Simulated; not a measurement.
# Zr2NF2 MXene monolayer in a perpendicular field

What dipole does a perpendicular field induce in the Zr2NF2 MXene monolayer? A positive field points along +c.

Method: plane-wave DFT, PBE-D3(BJ), built-in PAW.

## (1) Set-up

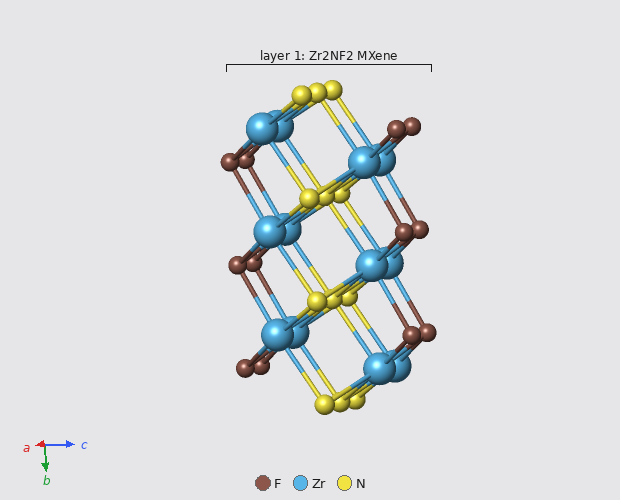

The starting structure, seen from the side, with the c axis across the page (fluorine brown, zirconium blue, nitrogen yellow). 2×3×1 cells are drawn. Some periodic images of atoms are drawn too.

The cell holds 5 atoms: 2 F, 2 Zr and 1 N. Its edges and angles: a = 3.217 Å, b = 3.217 Å, c = 40.384 Å, α = 90.0°, β = 90.0°, γ = 120.0°. Vacuum lies along c.

## (2) Relaxation

The starting cell is a guess, so the in-plane lattice and the atoms are relaxed first, with the slab cut off from its images along the normal.

File input.yaml:

```yaml
crystal:
  lattice:
    - [3.2175, 0.0, 0.0]
    - [-1.60875, 2.7864367367, 0.0]
    - [0.0, 0.0, 40.3840795587]
  atoms:
    - { symbol: F, position: [0.3333333333, 0.6666666667, 0.4420058646] }
    - { symbol: Zr, position: [0.6666666667, 0.3333333333, 0.4685633598], spin: 1.0 }
    - { symbol: "N", position: [0.0, 0.0, 0.5] }
    - { symbol: Zr, position: [0.3333333333, 0.6666666667, 0.5314366402], spin: 1.0 }
    - { symbol: F, position: [0.6666666667, 0.3333333333, 0.5579941354] }
  periodic: [true, true, false]
magnetization:
  spin_polarized: true
kpoints:
  mp_grid: { grid: [12, 12, 1] }
hamiltonian:
  xc: pbe
  dispersion: d3bj
scf:
  occupations: { method: fermi_dirac, width: 0.05 }
  convergence: { dr2_threshold: 1.0e-09 }
relax:
  f_tol: 0.004
  max_steps: 90
  cell: {}
output:
  write_potential: true
  write_density: true
  volumetric_format: npy
```

Run with:

```console
$ dft run input.yaml --threads 2 --pin off --max-ram 3072MiB --backend cpu --events-out ev --progress --plain --runs-dir out
```

Numbers of over 12 decimals in the logs are rounded to 6 here.

Output:

```text
Warning: relax.cell: scf.convergence.dr2_threshold = 1e-9 eV is looser than the 2.31887077311e-10 eV advised for a relaxation that steers and ends on the stress (1e-10 eV for each atom of the cell: 5, times the square of relax.cell.stress_2d_tol = 0.05 N/m over 14.7 Å (the atoms' height at the walk's start and 5 Å past either face), 3.405e-2 GPa, over a crystal's default 0.05). What an SCF threshold leaves in a stress goes as its square root, and in the free energy as the threshold itself, and one threshold admits the most on a small cell: [figures from the program's tests cut] Set scf.convergence.dr2_threshold to 2.31887077311e-10 eV or tighter. [rest of the remark cut]
Engine: dft, x86_64-unknown-linux-gnu
Pseudopotentials: kind: paw
Pseudopotential: F, paw, valence charge 7, recommended cutoff 420 eV (normal), F.paw
Pseudopotential: Zr, paw, valence charge 12, recommended cutoff 420 eV (normal), Zr.paw
Pseudopotential: N, paw, valence charge 5, recommended cutoff 420 eV (normal), N.paw
Functional definition: PBE
  parameter kappa = 0.804
  parameter beta = 0.066725
  exchange = pbe_x(kappa = kappa, mu = beta*pi^2/3)
  correlation = pbe_c(beta = beta)
Crystal: 5 atoms, lattice volume = 362.058 Å³
Basis set: ecut = 420 eV, 7167 PW (Γ), exchange–correlation on 48×48×540 points (8 copies of the dense FFT grid, shifted against one another)
Bands: 28, of which v1, the nominal top of the filled ones, is band 22 counted from 1 (21 counted from 0)
Symmetry: 12 space group operations
Space group: P-3m1 (ITA 164), of the structure as read, at distance tolerance 7.1e-5 Å
Magnetic group: BNS 164.85 (UNI 1315), of the structure as read, at distance tolerance 7.1e-5 Å
k-points: 19 of 144
Non-local potential: F, projectors of the file, l = 0: 2, l = 1: 2, l = 2: 1
Non-local potential: Zr, projectors of the file, l = 0: 3, l = 1: 2, l = 2: 2, l = 3: 2
Non-local potential: N, projectors of the file, l = 0: 2, l = 1: 2, l = 2: 1
PAW form: soft (Blöchl's): semilocal exchange-correlation on the pseudo side does not see the compensation charge
PAW one-centre angular grid: F, 110 points (default); XC on 64 Gauss nodes
PAW one-centre angular grid: Zr, 590 points (default); XC on 64 Gauss nodes
PAW one-centre angular grid: N, 110 points (default); XC on 64 Gauss nodes
Initial density: superposition of atomic densities (neutral atoms: chi_scale 0, normalization atom)
Starting moments: Σ|m| = 2 μB on 2 of 5 sites
Initial wavefunctions: pseudopotential atomic-orbital guess
Functional: x = pbe(κ = 0.804, μ = 0.219515), c = pbe(β = 0.066725)
SCF iter   1: F=—  HF=-10379.655337 eV  |F-HF|=—  |Δ(HF+E_count)|=         —  Δρ=2.81e-2 (↑2.81e-2 ↓2.70e-2)  dr2=1.83e1  dr2_m=1.45e-1  M=0.671 μB ∫|m|=0.744 μB  β_m=0.30  ethr=3.10e-3  ⟨swp⟩=14.8  Hψ=7967  notcnv=0
Mixer restart at iter 1: flushing history
preconditioner: auto → LDOS  [metal: Δε(μ)=0.028 eV  Ē_g=11.363 eV  σ=0.050 eV  W_gap=0.14  n_scr=24 (ndim 8)  ℏωp=9.4 eV  f_vac=0.797  D(μ)=1.55/eV (n_scr^D=10)]
spin=Collinear: LDOS preconditioning applied to the charge; magnetization (m = ρ↑ − ρ↓) channel mixes plain (no charge-response kernel on spin).
SCF iter   2: F=—  HF=-10376.140628 eV  |F-HF|=—  |Δ(HF+E_count)|=    3.51e0  Δρ=1.43e-2 (↑1.43e-2 ↓1.32e-2)  dr2=5.29e0  dr2_m=8.86e-2  M=0.526 μB ∫|m|=0.607 μB  β_m=0.45  ethr=3.10e-3  ⟨swp⟩=4.4  Hψ=2845  notcnv=0  defer=37
SCF iter   3: F=—  HF=-10375.044065 eV  |F-HF|=—  |Δ(HF+E_count)|=    1.10e0  Δρ=5.08e-3 (↑5.08e-3 ↓4.80e-3)  dr2=1.28e-1  dr2_m=2.42e-2  M=0.259 μB ∫|m|=0.329 μB  β_m=0.60  ethr=3.10e-3  ⟨swp⟩=5.8  Hψ=2898  notcnv=0  defer=38
SCF iter   4: F=—  HF=-10375.168854 eV  |F-HF|=—  |Δ(HF+E_count)|=         —  Δρ=2.24e-3 (↑2.24e-3 ↓1.75e-3)  dr2=3.18e-2  dr2_m=7.83e-3  M=0.055 μB ∫|m|=0.096 μB  β_m=0.60  ethr=2.97e-4  ⟨swp⟩=5.9  Hψ=2850  notcnv=0  defer=32
SCF iter   5: F=—  HF=-10375.170354 eV  |F-HF|=—  |Δ(HF+E_count)|=   1.50e-3  Δρ=6.92e-4 (↑6.92e-4 ↓6.40e-4)  dr2=8.26e-4  dr2_m=1.08e-3  M=0.024 μB ∫|m|=0.049 μB  β_m=0.79  ethr=7.39e-5  ⟨swp⟩=3.7  Hψ=2274  notcnv=0  defer=23
SCF iter   6: F=—  HF=-10375.173031 eV  |F-HF|=—  |Δ(HF+E_count)|=   2.68e-3  Δρ=1.77e-4 (↑1.77e-4 ↓1.66e-4)  dr2=1.86e-4  dr2_m=7.23e-5  M=0.007 μB ∫|m|=0.014 μB  β_m=0.81  ethr=1.92e-6  ⟨swp⟩=4.7  Hψ=2904  notcnv=0  defer=23
SCF iter   7: F=—  HF=-10375.173102 eV  |F-HF|=—  |Δ(HF+E_count)|=   7.10e-5  Δρ=7.70e-5 (↑5.04e-5 ↓7.70e-5)  dr2=1.64e-5  dr2_m=1.05e-5  M=0.003 μB ∫|m|=0.005 μB  β_m=0.82  ethr=4.33e-7  ⟨swp⟩=3.7  Hψ=2584  notcnv=0  defer=22
SCF iter   8: F=—  HF=-10375.173150 eV  |F-HF|=—  |Δ(HF+E_count)|=   4.80e-5  Δρ=2.59e-5 (↑2.59e-5 ↓1.34e-5)  dr2=4.28e-6  dr2_m=4.07e-7  M=0.001 μB ∫|m|=0.001 μB  β_m=0.78  ethr=3.82e-8  ⟨swp⟩=4.2  Hψ=2580  notcnv=0  defer=21
SCF iter   9: F=—  HF=-10375.173152 eV  |F-HF|=—  |Δ(HF+E_count)|=   1.47e-6  Δρ=6.57e-6 (↑5.06e-6 ↓6.57e-6)  dr2=2.64e-7  dr2_m=7.37e-8  M=0.000 μB ∫|m|=0.001 μB  β_m=0.85  ethr=9.95e-9  ⟨swp⟩=3.7  Hψ=2379  notcnv=0  defer=21
SCF iter  10: F=—  HF=-10375.173152 eV  |F-HF|=—  |Δ(HF+E_count)|=   5.67e-7  Δρ=1.49e-6 (↑1.39e-6 ↓1.49e-6)  dr2=4.37e-8  dr2_m=4.67e-9  M=0.000 μB ∫|m|=0.000 μB  β_m=0.93  ethr=6.15e-10  ⟨swp⟩=4.1  Hψ=2502  notcnv=0  defer=21
SCF iter  11: F=—  HF=-10375.173152 eV  |F-HF|=—  |Δ(HF+E_count)|=   8.11e-8  Δρ=3.92e-7 (↑3.83e-7 ↓3.92e-7)  dr2=1.63e-9  dr2_m=1.96e-10  M=0.000 μB ∫|m|=0.000 μB  β_m=0.89  ethr=1.02e-10  ⟨swp⟩=4.4  Hψ=2457  notcnv=0  defer=21
SCF iter  12: F=-10375.173152 eV  HF=-10375.173152 eV  |F-HF|=5.73e-10  |Δ(HF+E_count)|=   3.29e-9  Δρ=1.50e-7 (↑1.50e-7 ↓1.05e-7)  dr2=1.19e-10  dr2_m=4.25e-11  M=0.000 μB ∫|m|=0.000 μB  ethr=2.33e-12  ⟨swp⟩=9.2  Hψ=8771  notcnv=0
WARN: the starting moments were not kept: the SCF closed with an absolute magnetisation of 2.0e-5 μB, where they sum to 2 μB in size (2 sites). That is at most 0.1 of that sum. Measured as dr2_m measures the in/out step, that magnetisation stands 1.9e-11 eV from none, at or under the dr2_threshold of 1.0e-9 eV: it is no larger than a step whose dr2_m would equal this threshold. The system may hold no moment; this SCF [...]
SCF 1 converged in 12 iterations: F = -10375.173152 eV  dr2 = 1.19e-10
  greatest PAW one-centre occupation: 0.996 electrons in one spin orbital (limit 2), on the Zr atom at site 3 (counted from 0), in its partial waves of l = 0
[...]
relax step   9: F+E_penalty+E_count = -10376.19155141 eV  Δ(F+E_penalty+E_count) = +4.461e-5 eV  max|allowed force component| = 3.716e-4 eV/Å  Δτ_max = 0.0005 Å  P = +0.002 N/m  Ω = 373.740 Å³  energy of the carried Pulay correction = -6.137e-3 eV  fix = [c, alpha, beta]  reactions: c +0.000 N/m  (7 SCF iters, accepted)
relax step  10: F+E_penalty+E_count = -10376.19976781 eV  Δ(F+E_penalty+E_count) = -8.216e-3 eV  max|allowed force component| = 1.619e-3 eV/Å  Δτ_max = 0.0000 Å  P = +0.224 N/m  Ω = 373.740 Å³  fix = [c, alpha, beta]  reactions: c +0.000 N/m  stress off target by 2.24e-1 N/m on what of the cell is left free  SCF on the basis re-selected at this cell (its energy is not comparable with the rows above)  (7 SCF iters)
relax step  11: F+E_penalty+E_count = -10376.19947032 eV  Δ(F+E_penalty+E_count) = +2.975e-4 eV  max|allowed force component| = 1.429e-3 eV/Å  Δτ_max = 0.0027 Å  P = +0.018 N/m  Ω = 374.540 Å³  energy of the carried Pulay correction = -4.437e-4 eV  fix = [c, alpha, beta]  reactions: c +0.000 N/m  (8 SCF iters, accepted)
iter 1 solved again at ethr=1.76e-7 eV; its pass at ethr=3.10e-3 eV (dr2=7.59e-5 eV) is discarded
SCF iter   1: F=—  HF=-10376.200029 eV  |F-HF|=—  |Δ(HF+E_count)|=         —  Δρ=4.42e-6 (↑4.42e-6 ↓4.42e-6)  dr2=3.37e-8  dr2_m=2.24e-11  M=-0.000 μB ∫|m|=0.000 μB  β_m=0.65  ethr=1.76e-7  ⟨swp⟩=7.1  Hψ=12844  notcnv=0
eigensolver tolerance schedule: the retry pair's looser diagonalisation over-reported the residual by 2253.70 of it (diagonalisation noise at 0.15 of the residual, at the tolerance the schedule requests for it); recorded, not acted on — ethr = c·dr2/N_el stays at c = 1.0e-1
preconditioner: auto → Resta (q_TF=auto, 1.902 Å⁻¹)  ε∞=2.0  [insulator: Δε(μ)=0.213 eV  Ē_g=9.356 eV  σ=0.050 eV  W_gap=0.57  n_scr=24 (ndim 8)  ℏωp=9.2 eV  f_vac=0.811  D(μ)=2.17/eV (n_scr^D=12)  ε∞_Penn≈2.0  vacuum switching on, ρ_ref=6.3e-3 e/Å³]
spin=Collinear: Resta preconditioning applied to the charge; magnetization (m = ρ↑ − ρ↓) channel mixes plain (no charge-response kernel on spin).
SCF iter   2: F=—  HF=-10376.199936 eV  |F-HF|=—  |Δ(HF+E_count)|=   9.32e-5  Δρ=1.58e-6 (↑1.58e-6 ↓1.58e-6)  dr2=1.11e-8  dr2_m=9.04e-12  M=-0.000 μB ∫|m|=0.000 μB  β_m=0.54  ethr=7.83e-11  ⟨swp⟩=5.4  Hψ=3741  notcnv=0
SCF iter   3: F=—  HF=-10376.199941 eV  |F-HF|=—  |Δ(HF+E_count)|=   5.69e-6  Δρ=8.66e-7 (↑8.66e-7 ↓8.56e-7)  dr2=2.66e-9  dr2_m=3.99e-12  M=-0.000 μB ∫|m|=0.000 μB  β_m=0.55  ethr=2.59e-11  ⟨swp⟩=3.3  Hψ=1979  notcnv=0
SCF iter   4: F=-10376.199944 eV  HF=-10376.199944 eV  |F-HF|=7.74e-8  |Δ(HF+E_count)|=   3.06e-6  Δρ=1.57e-7 (↑1.39e-7 ↓1.57e-7)  dr2=2.57e-10  dr2_m=1.05e-12  M=-0.000 μB ∫|m|=0.000 μB  ethr=2.33e-12  ⟨swp⟩=14.3  Hψ=9621  notcnv=0
the starting moments were not kept: the SCF closed with an absolute magnetisation of 3.4e-6 μB, where they sum to 2 μB in size (2 sites). That is at most 0.1 of that sum. Measured as dr2_m measures the in/out step, that magnetisation stands 1.0e-12 eV from none, at or under the dr2_threshold of 1.0e-9 eV: it is no larger than a step whose dr2_m would equal this threshold.
SCF 12 converged in 4 iterations: F = -10376.199944 eV  dr2 = 2.57e-10
relax step  12: F+E_penalty+E_count = -10376.19994443 eV  Δ(F+E_penalty+E_count) = -4.741e-4 eV  max|allowed force component| = 1.334e-3 eV/Å  Δτ_max = 0.0000 Å  P = +0.022 N/m  Ω = 374.540 Å³  fix = [c, alpha, beta]  reactions: c +0.000 N/m  stress off target by 2.17e-2 N/m on what of the cell is left free  SCF on the basis re-selected at this cell (its energy is not comparable with the rows above)  (4 SCF iters)
basis re-selected at this cell: Δ(F+E_penalty+E_count) = -4.741e-4 eV, ΔP = +0.004 N/m vs the last step (what re-selecting the basis moved, of the pressure what is left beyond the Pulay correction that the steps carried, after the strain that the cell walked since its last selection, with what the two solves' SCF thresholds leave and, on support functions, any second-order correction that the steps lacked; it is no m [...]
WARN: The output density's exchange-correlation potential varies sharply where the density is thin. Do not read a vacuum level from v_tot or v_xc, or from such a field of the output density. On a cell that repeats whose density bears no net charge and no dipole along the vacuum's axis use v_es (v_loc + v_h of the components); under efield.dipole_correction with no amplitude use v_es + v_field, which holds any externa [...]
SCF converged after 4 iterations
Magnetization: -0.0000 μB (21.5000 up, 21.5000 down)
Absolute magnetization: 0.0000 μB (∫|ρ↑−ρ↓|, with the PAW one-centre terms)
Spin contamination: 0.0000 ħ² per cell (⟨S²⟩ above its minimum at these occupations)
Per-site moments (μB) at R_I (Å): [(-5.0321782286834005e-8, 0.953718), (-5.804924373533762e-7, 0.915856), (3.436232192861557e-7, 0.915856), (-5.804924373949155e-7, 0.915856), (-5.032178224003572e-8, 0.953718)]
Free energy (F): -10376.199944 eV
Harris-Foulkes:  -10376.199944 eV  (|F-HF|=7.74e-8)
Internal energy: -10376.183575 eV  (E = F + TS)
E sigma→0 (E₀):  -10376.191760 eV
Entropy (-TS):   -0.016369 eV (-3.274 meV/atom)
Fermi energy:    -3.578343 eV
--- Per-component energies (eV) ---
  E_band       = -954.175593
  E_kinetic    = 1218.486623
  E_local      = -148573.644634  (includes V_loc(G=0)·N_el)
  E_nonlocal   = 350.496338
  E_hartree    = 73514.644790
  E_xc         = -546.910459
  E_vxc        = -668.139877  (∫ρ·V_xc dr)
  E_paw        = -6435.592558  (= ΣΔE_a)
  E_vpaw       = -310.668210  (= ΣTr[D̂ρ^β])
  E_aug_tail   = 0.004235  (compensation charges beyond the density's cutoff)
  E_ewald      = 70097.354525
  E_disp       = -1.022435  (pairwise vdW)
  E_smearing   = -0.016369  (= −TS)
  E_closure    = -0.000000  (closes the sum)
  Σ components = -10376.199944   (vs F -10376.199944, Δ=0.00e0)
--- Forces (eV/Å), atoms counted from 1 ---
  atom   1  F      0.00000000    -0.00000000     0.00019929
  atom   2  Zr    -0.00000000     0.00000000    -0.00133436
  atom   3  N     -0.00000000     0.00000000     0.00000000
  atom   4  Zr     0.00000000    -0.00000000     0.00133436
  atom   5  F      0.00000000     0.00000000    -0.00019929
  max |Σ_I F_I| component: 1.85e-17 eV/Å
--- 2D stress c σ (N/m, compression-positive) ---
        0.021678       0.000000       0.000000
        0.000000       0.021678       0.000000
        0.000000       0.000000       0.000000
  P = ½ c Tr σ = 0.0217 N/m
--- Band table (eV; the first three rows and the last of 38) ---
  k-point 0 ↑: bands = [... 18 lower, -8.9825, -8.9825, -4.1436, -4.1436, -3.3731, -2.3980, -2.3515, -1.3349, ... 2 higher]
  k-point 1 ↑: bands = [... 18 lower, -9.1057, -9.0055, -4.4139, -4.0019, -3.3833, -2.1610, -2.0930, -1.7951, ... 2 higher]
  k-point 2 ↑: bands = [... 18 lower, -9.2509, -9.0447, -4.9584, -3.5959, -3.3633, -2.1049, -1.8231, -1.4972, ... 2 higher]
  k-point 18 ↓: bands = [... 18 lower, -9.4470, -9.0299, -3.7654, -3.6112, -3.6112, -1.4117, -0.7940, -0.7940, ... 2 higher]
  the weakly bound empty levels are not read free of the cell's end (no_gap_told)
--- Relaxed structure (10 steps of the walk, 10 accepted, 2 SCFs on fresh bases) ---
  F+E_penalty+E_count = -10376.19994443 eV   max|allowed force component| = 1.334e-3 eV/Å   (the final SCF, on the basis selected at the relaxed cell)
  cell:  # Å, volume = 374.5396 Å³
    - [3.272491, 0.0, 0.0]
    - [-1.636245, 2.834060, 0.0]
    - [0.0, 0.0, 40.3840795587]
  atoms:
    - { symbol: F, position: [0.333333, 0.666667, 0.438127] }
    - { symbol: Zr, position: [0.666667, 0.333333, 0.471125] }
    - { symbol: N, position: [0, 0, 0.5] }
    - { symbol: Zr, position: [0.333333, 0.666667, 0.528875] }
    - { symbol: F, position: [0.666667, 0.333333, 0.561873] }
```

Wall time 2.3 min (2 threads of Intel Xeon Platinum 8488C (Sapphire Rapids), shared host); peak memory 0.88 GiB.

Step by step:

| step | energy less that of the first step (eV) | largest force component (eV/Å) | volume (Å³) |
| --- | --- | --- | --- |
| 1 | 0.0000 | 4.6601 | 362.06 |
| 2 | -0.8524 | 2.1972 | 370.90 |
| 3 | -1.0159 | 0.0596 | 366.57 |
| 4 | -1.0164 | 0.0671 | 368.19 |
| 5 | -1.0170 | 0.1635 | 370.72 |
| 6 | -1.0177 | 0.1448 | 373.38 |
| 7 | -1.0179 | 0.0553 | 374.40 |
| 8 | -1.0184 | 0.0084 | 373.65 |
| 9 | -1.0184 | 0.0004 | 373.74 |
| 10* | -1.0266 | 0.0016 | 373.74 |
| 11 | -1.0263 | 0.0014 | 374.54 |
| 12* | -1.0268 | 0.0013 | 374.54 |

Relaxation steps marked * repeat the geometry before them on a plane-wave basis chosen anew for their cell, so energy and pressure can jump there.

The run keeps the 12 symmetry operations that it works with, so distortions that break them were not tested.

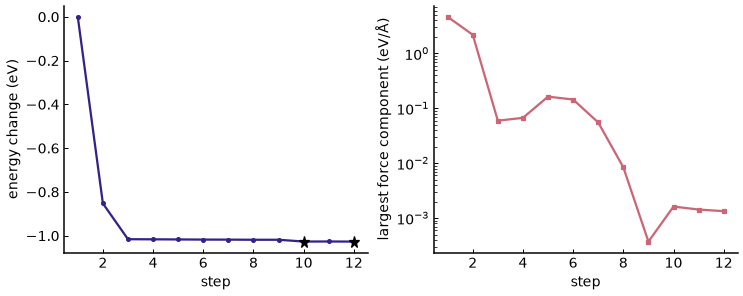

Energy and largest force along the relaxation. Stars mark steps on a basis chosen anew.

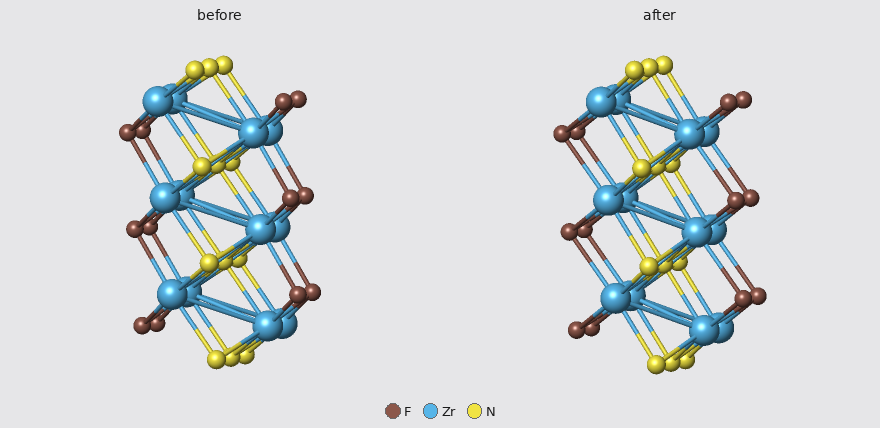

The structure before and after the relaxation, drawn at the same scale.

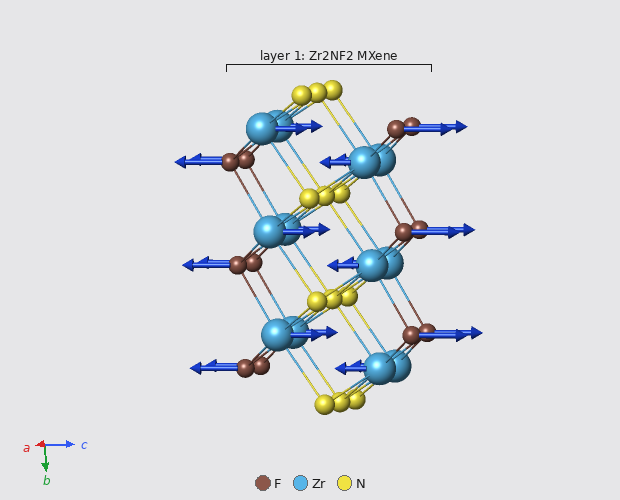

Displacements in the relaxation, exaggerated, measured against the changing cell; the longest in the cell stands for 0.16 Å. 2×3×1 cells are drawn. Some periodic images of atoms are drawn too.

| cell as run | before | after | change |
| --- | --- | --- | --- |
| a (Å) | 3.217 | 3.272 | +1.7 % |
| b (Å) | 3.217 | 3.272 | +1.7 % |

The atoms that moved most (Å, along periodic axes as changes of fractional coordinates times the final cell, across vacuum about the mean position):

| atom | dx | dy | dz | length |
| --- | --- | --- | --- | --- |
| F5 | 0.000 | 0.000 | 0.157 | 0.157 |
| F1 | 0.000 | 0.000 | -0.157 | 0.157 |
| Zr2 | 0.000 | 0.000 | 0.103 | 0.103 |
| Zr4 | 0.000 | 0.000 | -0.103 | 0.103 |

Final coordinates:

```cif
data_structure
_symmetry_space_group_name_H-M 'P 1'
_symmetry_Int_Tables_number 1
_cell_length_a 3.2725
_cell_length_b 3.2725
_cell_length_c 40.3841
_cell_angle_alpha 90.000
_cell_angle_beta 90.000
_cell_angle_gamma 120.000
_cell_volume 374.54
loop_
_atom_site_label
_atom_site_type_symbol
_atom_site_fract_x
_atom_site_fract_y
_atom_site_fract_z
_atom_site_occupancy
F1 F 0.33333 0.66667 0.43813 1
Zr2 Zr 0.66667 0.33333 0.47112 1
N3 N 0.00000 0.00000 0.50000 1
Zr4 Zr 0.33333 0.66667 0.52888 1
F5 F 0.66667 0.33333 0.56187 1
```

Numbers from this step:

```yaml
energy_at_zero_smearing: -10376.1918 eV
```

The lattice constant a goes from 3.217 to 3.272 Å.

(Part 1 of 2 ends here.)

[Logs are printed without paths, hosts, clocks, repeated set-up lines and the standing remarks that a program may print on its own settings, such as how far it seeks lower states.]

[Hosts, paths, dates, database ids (printed as entryN), source tags and the programs' standing remarks are cut or masked in the printed files.]

[Maps of the electrostatic potential energy from the program leave out the sawtooth potential of an applied field or a dipole correction, so their vacuum need not be flat; planar profiles and work functions include it.]
